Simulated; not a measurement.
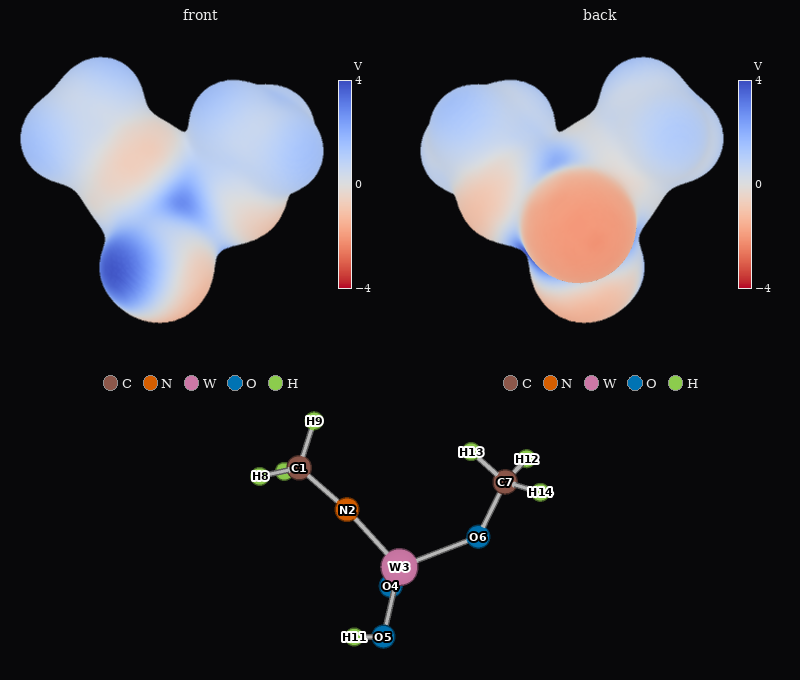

Figure 1: C₂H₇NO₃W (SMILES C[N]=[W](=[O])([OH])[O]C). The molecular electrostatic potential painted on the density surface at 0.004 e/bohr³, seen from the front and from behind; the colour scale runs from red (negative) to blue (positive). The bare structure is drawn below in the same view.

Geometry: PBE0-D4/def2-TZVP; core potentials replace the inner electrons of W.

These are results of RKS PBE0-D4/def2-TZVPP, not measurements.

Input

```
crystal:
  periodic: [false, false, false]
  atoms:
    - {symbol: C, position_ang: [-0.480199, 0.645520, 2.234881]}
    - {symbol: N, position_ang: [-0.593535, 0.320824, 0.857072]}
    - {symbol: W, position_ang: [-0.552557, 0.693794, -0.851658]}
    - {symbol: O, position_ang: [-0.172520, 2.352702, -1.046100]}
    - {symbol: O, position_ang: [-2.260601, 0.330537, -1.601573]}
    - {symbol: O, position_ang: [0.775987, -0.362253, -1.647024]}
    - {symbol: C, position_ang: [1.714042, -1.324274, -1.241577]}
    - {symbol: H, position_ang: [-1.416841, 0.422166, 2.756274]}
    - {symbol: H, position_ang: [0.306711, 0.046188, 2.704236]}
    - {symbol: H, position_ang: [-0.244317, 1.705175, 2.383653]}
    - {symbol: H, position_ang: [-2.974940, -0.086867, -1.118350]}
    - {symbol: H, position_ang: [2.717828, -0.890861, -1.262952]}
    - {symbol: H, position_ang: [1.499725, -1.684691, -0.230945]}
    - {symbol: H, position_ang: [1.681195, -2.167950, -1.935927]}
basis:
  gaussian: {orbitals: def2-TZVPP}
hamiltonian: {xc: pbe0, dispersion: d4}
output: {orbitals: {seedname: orbitals}}
```

Run with:

```sh
dft run in.yaml --threads 2 --pin off --events-out ev --progress --plain --max-ram 32768MiB --backend cuda --devices 0, --max-vram 18GiB
```

Describe the electrostatic potential map.

Answer. The most negative region (about −2.0 V) lies over O4, the most positive (about +3.6 V) over W3 and H11. O4 is a likely acceptor of a hydrogen bond.

Cost: the PBE0-D4/def2-TZVPP single point behind this (14 atoms in its input) took 3.8 s (wall time) on one NVIDIA H100 GPU, with 2 threads (processor not recorded). The GPU was shared, and the program was a development build.
